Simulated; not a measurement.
**Single-point calculation, with input and output: TlBi**

The run: single-point calculation of TlBi (Fm-3m, 2 atoms in the cell). Method and program: DFT, PBE, all-electron datasets made for the crystal.

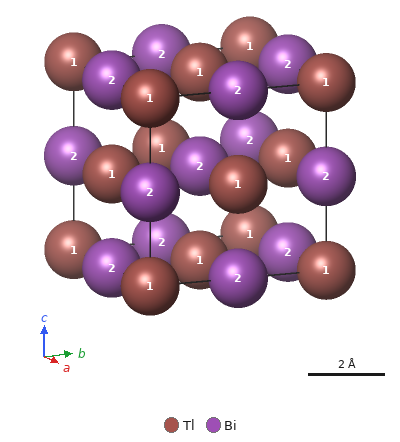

The structure as given in the input (spheres-only view of the cell 4 times as large as that of the calculation, set on its symmetry axes, seen slightly off an axis; atoms are numbered from 1 in the order of the input). An atom can appear more than once, as a periodic image.

Input file
```yaml
crystal:
  lattice:
    - [0.0, 2.5595986752, 2.5595986752]
    - [2.5595986752, 0.0, 2.5595986752]
    - [2.5595986752, 2.5595986752, 0.0]
  atoms:
    - { symbol: Tl, position: [0.0, 0.0, 0.0] }
    - { symbol: Bi, position: [0.5, 0.5, 0.5] }
kpoints:
  mp_grid: { grid: [12, 12, 12] }
scf:
  max_iter: 100
hamiltonian:
  xc: pbe
  pseudopotentials: { kind: all_electron, datasets: crystal }
output:
  forces: true
  stress: true
  eigenvalues: true
```

Command:
```bash
dft run input.yaml --threads 1 --pin off --max-ram 2048MiB --backend cpu --events-out ev --progress --plain --runs-dir out
```

The program's output
```
Error: YAML parse error: `scf.occupations.method` is required: fixed only where the cell keeps a band gap throughout the run, explicit beside scf.occupations.values (under evaluate: without them), else a smearing such as fermi_dirac (scf.occupations.width is optional; its entry in the input reference gives the default)
```

Outcome

```json
{"quantity": "outcome", "value": "refused by the program"}
{"quantity": "space group (tolerance 0.01 Å)", "value": "Fm-3m (225)"}
{"quantity": "hardware", "value": "1 thread of AMD EPYC (Zen 5), 32 GiB of memory available, shared host"}
```

Diagnosis

This input holds a deliberate fault: no occupation method (`scf.occupations`). The program refused the input: “YAML parse error: `scf.occupations.method` is required: fixed only where the cell keeps a band gap throughout the run, explicit beside scf.occupations.values (under evaluate: without them), else a smearing such as fermi_dirac (scf.occupations.width is optional; its entry in the input reference gives the default)”

Timing: the run behind this (2 atoms in its input) lasted 0.02 s of wall time on one thread of AMD EPYC 9R45 (Zen 5). The machine was shared, so the time is rough. The program was a development build.
